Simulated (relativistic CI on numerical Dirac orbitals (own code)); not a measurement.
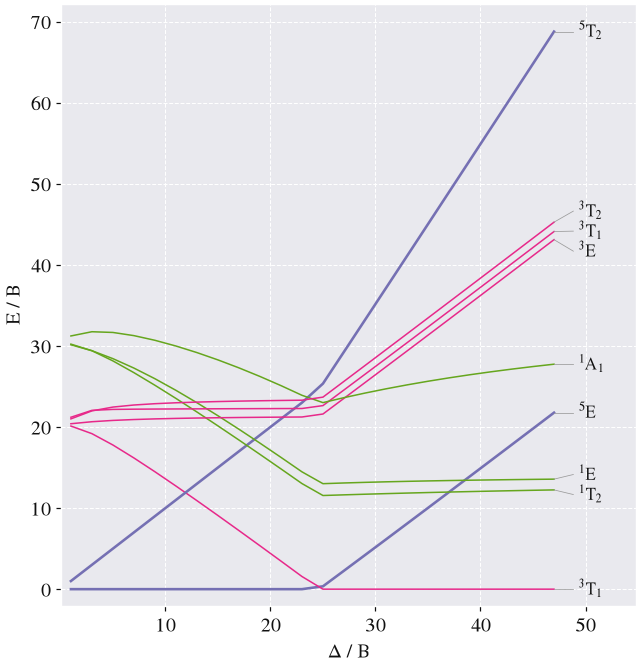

Term energies above the ground term against the cubic field splitting, with B = 710 cm⁻¹, C = 2,880 cm⁻¹. Parametric ligand-field model of a d shell (Racah B and C, crystal field, no spin-orbit coupling), computed by exact diagonalisation. Parity subscripts are left off.

**For which dⁿ configuration and site is this Tanabe–Sugano diagram drawn?**

d⁴ in an octahedral field (d⁶ in a tetrahedral field gives the same diagram). The ground state changes: ⁵E from Δ/B = 1.00, then ³T₁ from Δ/B = 25.0. This is a change of spin, from S = 2.0 to S = 1.0, between Δ/B = 23.0 and Δ/B = 25.0. At Δ/B = 19.0 the lowest spin-allowed transitions from ⁵E go to ⁵T₂ at 13,500 cm⁻¹ (741 nm).
